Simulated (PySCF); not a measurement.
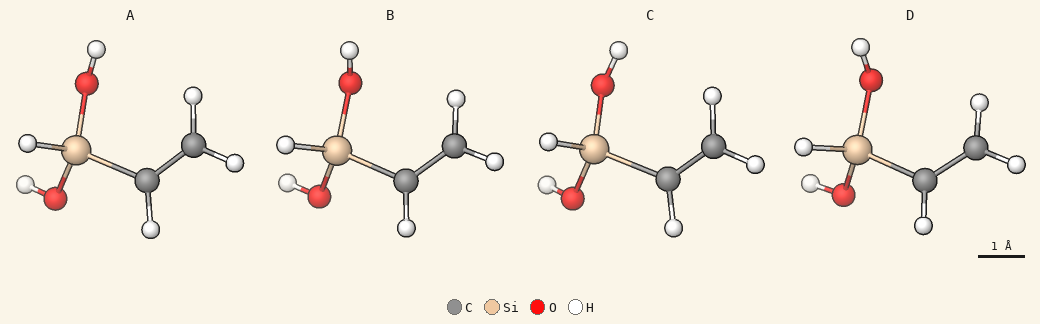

4 geometries from one relaxation of C2H6O2Si, in shuffled order. Style: ball-and-stick. Shown at a tilt.

The start comes from GFN2-xTB. Its atoms were then displaced at random by about 0.01 Å.

Computed with PBE0-D3(BJ)/def2-SVP geometry optimisation, gas phase (PySCF 2.14.0, density-fitted response routines). 

Put them in the order of the run, from the start to the converged end.

Answer. C, A, B, D. They are steps 0, 3, 4, 8, at +20.6 kJ/mol, +5.46 kJ/mol, +3.29 kJ/mol relative to the last. An H atom moves most after the best rigid fit: 0.63 Å. By element the largest moves are H 0.63 Å, O 0.31 Å, C 0.20 Å, Si 0.07 Å. Some distances before and after: O–Si 1.605 → 1.667 Å, C–Si 1.894 → 1.854 Å, O–Si 1.620 → 1.655 Å, C–H 1.075 → 1.096 Å. Bond angles that change, for instance: Si–O–H 122.8° → 116.4°, C–C–Si 126.5° → 121.0°, C–C–H 115.6° → 118.8°. Among other motions, groups turn about O–Si by about 35°, C–Si by about 30°, O–Si by about 25°. Over 8 geometry steps the energy falls by 20.6 kJ/mol. The run took 56 s on 1 thread of Arm Neoverse N1, with other jobs on the host.
